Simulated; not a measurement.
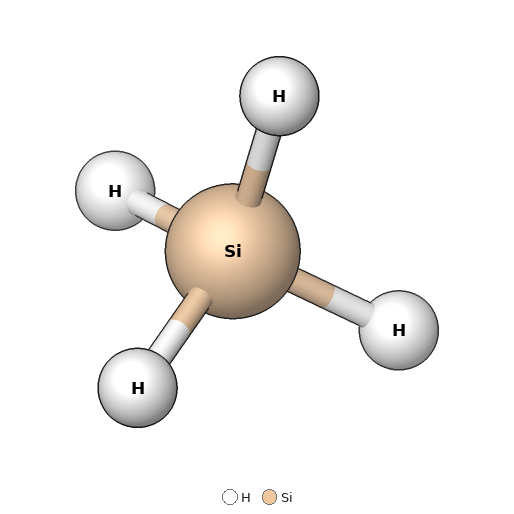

The geometry was computed by an optimisation with PBE0-D4/def2-TZVP. Level of theory: RKS PBE0-D4/def2-TZVP.

Computed properties:

The species is SiH₄.
- harmonic zero-point energy: 81.5 kJ/mol

Run time: the PBE0-D4/def2-TZVP vibrational analysis behind this (5 atoms in its input) took 1.6 s on 8 threads of Arm Neoverse V2. The host was shared, so the time is rough. The program was a development build.
